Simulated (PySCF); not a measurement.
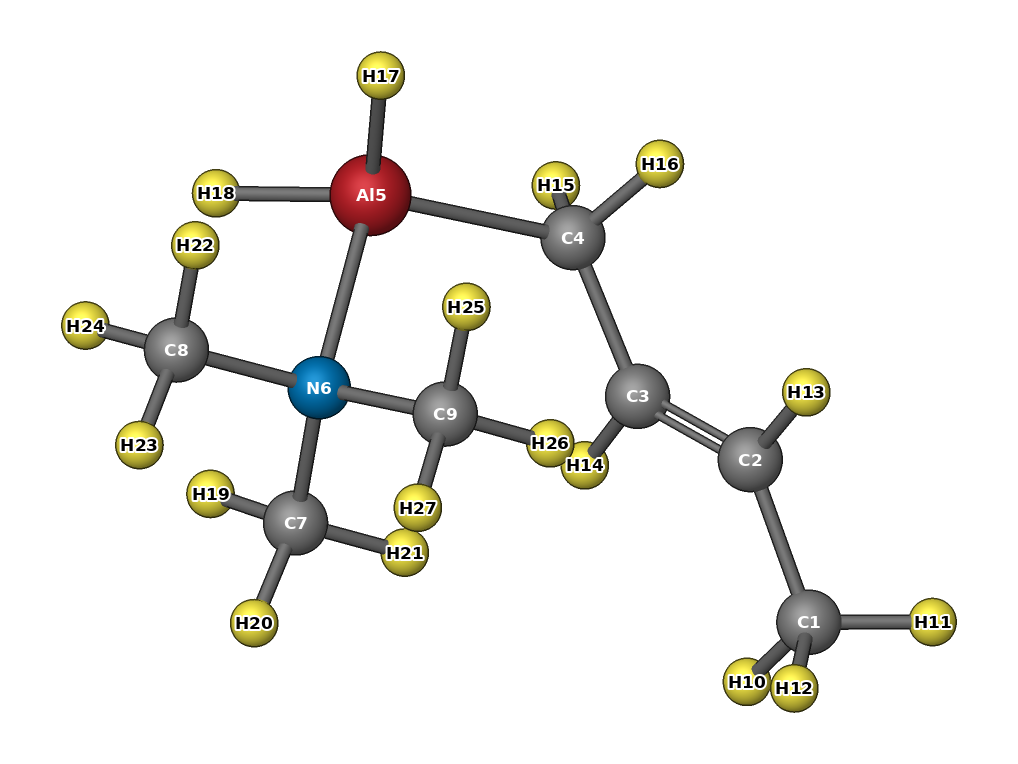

The questions are on Mulliken charges. The geometry was computed by an optimisation with GFN2-xTB. No frequency run is at hand to confirm it as a minimum. Level of theory: PBE0/pcSseg-1, gas phase (PySCF 2.14.0).

List the Mulliken charges.

```csv
atom,value (e)
C1,−0.21
C2,−0.27
C3,−0.18
C4,−0.54
Al5,0.76
N6,−0.77
C7,−0.10
C8,−0.09
C9,−0.11
H10,0.10
H11,0.12
H12,0.11
H13,0.08
H14,0.09
H15,0.13
H16,0.13
H17,−0.27
H18,−0.27
H19,0.15
H20,0.11
H21,0.16
H22,0.15
H23,0.12
H24,0.15
H25,0.15
H26,0.17
H27,0.11
```

Mulliken values depend strongly on the basis set and can even reverse the polarity of a bond. The geometry is semi-empirical. Around Al such bond lengths and angles can be off by a tenth of an ångström or more and by several degrees, and values that hang on the shape move with them.

Cost: the PBE0/pcSseg-1 NMR shielding run behind this (27 atoms in its input) needed 70 s on one thread of Arm Neoverse V2, with a peak memory of 1.2 GiB. The host was shared with other jobs.
